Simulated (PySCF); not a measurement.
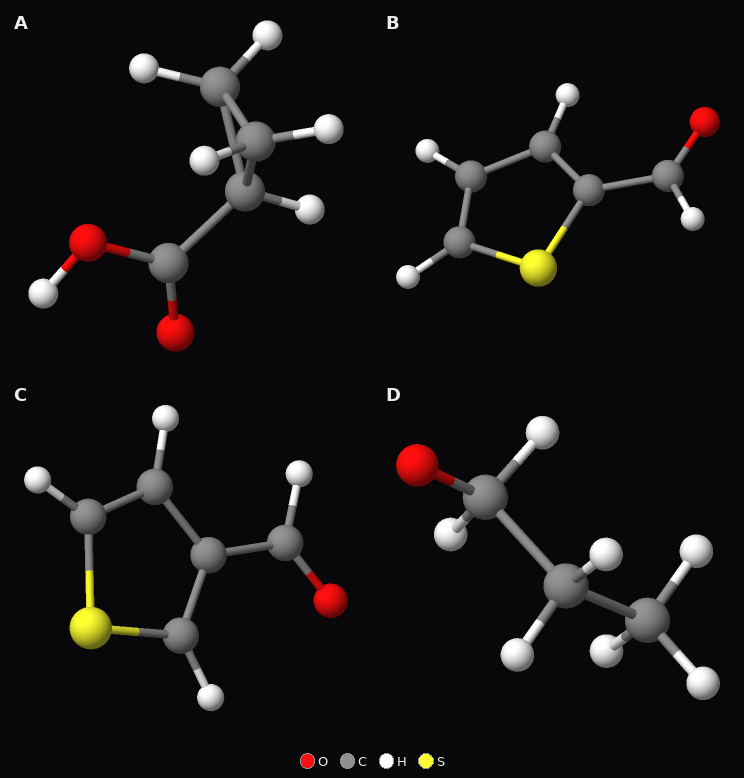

(Drawn from a calculation with PySCF.)

Match each picture to its SMILES.
(1) CCC[O-]
(2) O=Cc1cccs1
(3) O=Cc1ccsc1
(4) O=C(O)C1CC1

Answer. A is (4), B is (2), C is (3), D is (1).

Time and hardware: 4 timed runs behind this (inputs of 11 to 12 atoms) took 20 to 50 s of wall time each, on one thread (processor not recorded).
